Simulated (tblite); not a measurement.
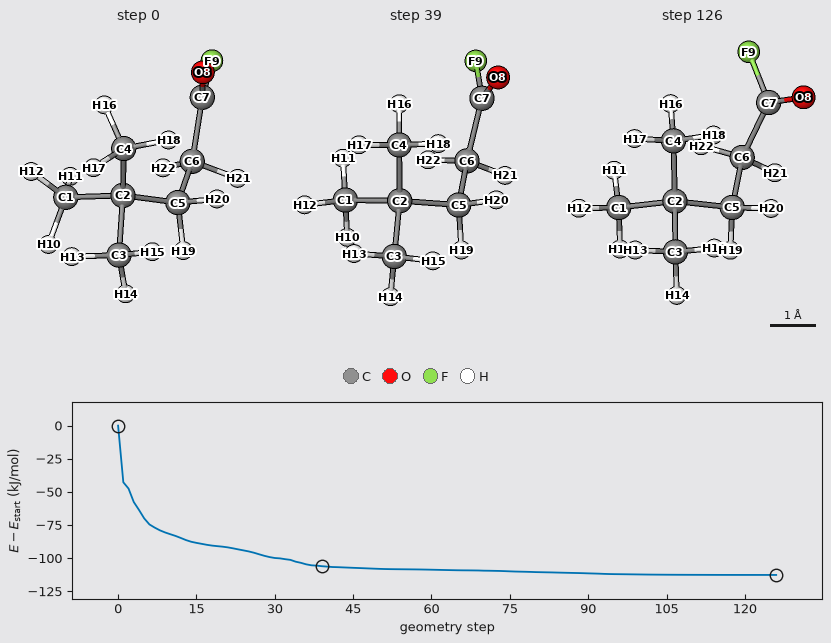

Frames of a relaxation of C7H13FO, marked on the history of the run. A ball-and-stick model, seen from a free direction.

These are results of tblite, GFN2-xTB geometry optimisation, gas phase, not measurements. 

Describe the path.

The largest move after the best rigid fit is that of O8, 1.19 Å. By element the largest moves are O 1.19 Å, F 0.92 Å, H 0.88 Å, C 0.46 Å. Among the contacts that change: C5–C6 1.462 → 1.532 Å, C2–C5 1.478 → 1.540 Å, C6–H21 1.155 → 1.095 Å, C4–H17 1.144 → 1.088 Å. Bond angles that change, for instance: C5–C6–C7 120.3° → 112.2°, H21–C6–H22 100.3° → 107.5°, C1–C2–C3 102.1° → 108.8°. Among other motions, groups turn about C1–C2 by about 40°, C6–C7 by about 25°, C2–C4 by about 20°. Over 126 geometry steps the energy falls by 112.6 kJ/mol. From step 0 to 39: H10 moves most (0.86 Å), energy −106.0 kJ/mol. From step 39 to 126: O8 moves most (0.77 Å), energy −6.60 kJ/mol.

Time and hardware: the GFN2-xTB geometry optimisation behind this (22 atoms in its input) took 0.75 s of wall time on one thread of Arm Neoverse V2, with a peak memory of 0.18 GiB. The host was shared, so the time is rough.
